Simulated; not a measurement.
Input

```
crystal:
  periodic: [false, false, false]
  atoms:
    - { symbol: O, position_ang: [-0.8476, -0.6521, -1.3586] }
    - { symbol: H, position_ang: [-0.1683, -1.1553, -0.8763] }
    - { symbol: H, position_ang: [-0.452, -0.389, -2.1931] }
    - { symbol: O, position_ang: [-0.4518, 1.0061, 0.7223] }
    - { symbol: C, position_ang: [0.6202, 0.3811, 1.1309] }
    - { symbol: O, position_ang: [1.08, -0.6177, 0.6417] }
    - { symbol: H, position_ang: [-0.8514, 0.5271, -0.059] }
    - { symbol: H, position_ang: [1.071, 0.8997, 1.9921] }
basis:
  gaussian: { orbitals: def2-SVP }
hamiltonian:
  xc: pbe
relax:
  f_tol: 0.02
  max_steps: 40
scf:
  lower_state_search: "off"
output:
  orbitals: {}
```

Run with:

```sh
dft run input.yaml --threads 1 --pin off --max-ram 2048MiB --backend cpu --events-out ev --progress --plain --runs-dir out
```

The fields are those of the relaxed geometry.

At this geometry the atoms fall into two loosely joined parts.

Level of theory: RKS PBE/def2-SVP.

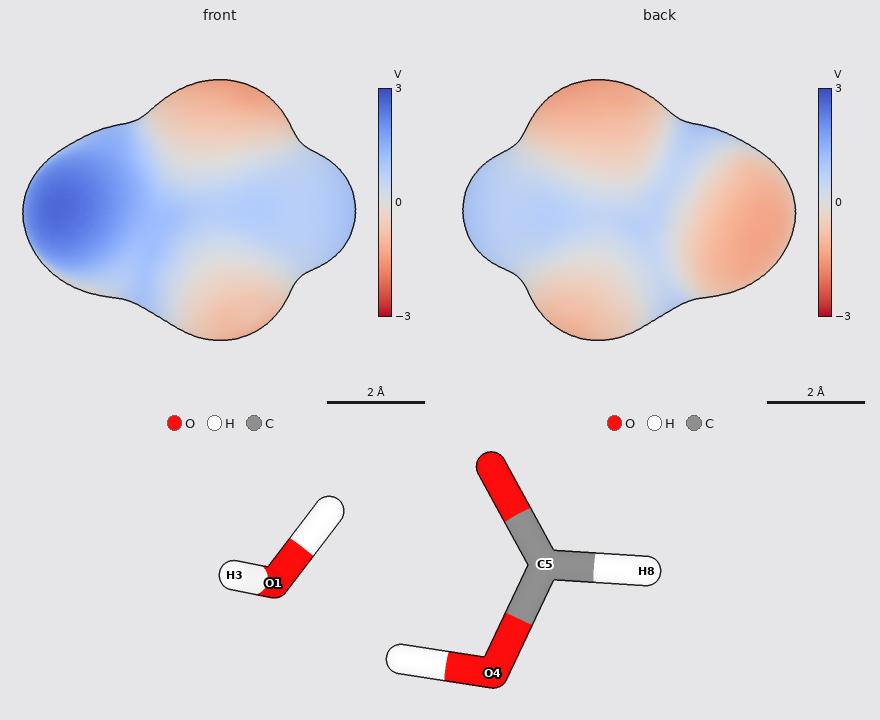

CH4O3. The electrostatic potential painted on the density surface at 0.002 e/bohr³, seen from the front and from behind; red is negative and blue positive. The bare structure is drawn below in the same view.

Describe the electrostatic potential map.

Answer. The most negative region (about −1.4 V) lies over O6, the most positive (about +2.5 V) over H3. O6 is a likely acceptor of a hydrogen bond.

Time and hardware: the PBE/def2-SVP relaxation behind this (8 atoms in its input) took 10 s of wall time on one thread of Arm Neoverse V1. The host was shared with other jobs. The program was a development build.
